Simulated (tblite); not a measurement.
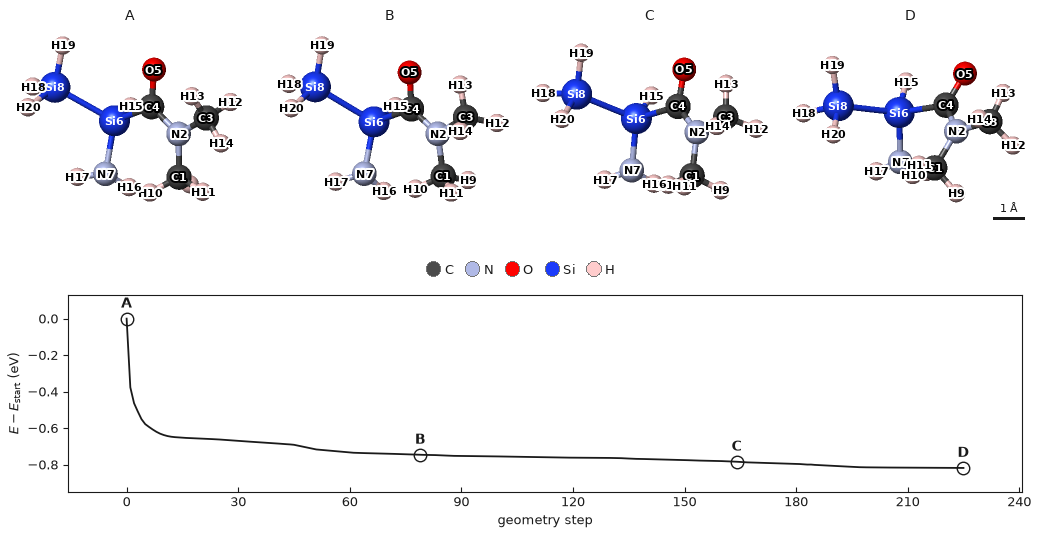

Frames of a relaxation of C3H12N2OSi2, marked on the history of the run. Style: ball-and-stick. Shown at a tilt.

Theory: GFN2-xTB geometry optimisation, gas phase in tblite 0.8.0. 

> What happens along the run?

H11 moves most after the best rigid fit: 2.40 Å. Largest moves by element: H 2.40 Å, O 1.41 Å, N 1.01 Å, C 0.97 Å, Si 0.84 Å. Among the contacts that change: C4–Si6 1.802 → 1.922 Å, N2–C4 1.424 → 1.350 Å, Si6–Si8 2.259 → 2.311 Å, N7–H17 1.054 → 1.008 Å. Among the angles between lasting bonds that change: Si6–N7–H17 106.5° → 117.6°, Si8–Si6–H15 104.3° → 114.2°, Si6–N7–H16 109.7° → 118.6°. Among other motions, groups turn about C1–N2 by about 65°, C4–Si6 by about 65°, N2–C3 by about 50°. After 225 geometry steps the energy has fallen by 0.818 eV. From step 0 to 79: H14 moves most (0.91 Å), energy −0.746 eV. From step 79 to 164: H11 moves most (0.97 Å), energy −0.038 eV. From step 164 to 225: H11 moves most (1.10 Å), energy −0.034 eV.

Run time: the GFN2-xTB geometry optimisation behind this (20 atoms in its input) needed 3.5 s of wall time on one thread of Arm Neoverse N1, with a peak memory of 0.18 GiB. The host was shared with other jobs, which can slow a run.
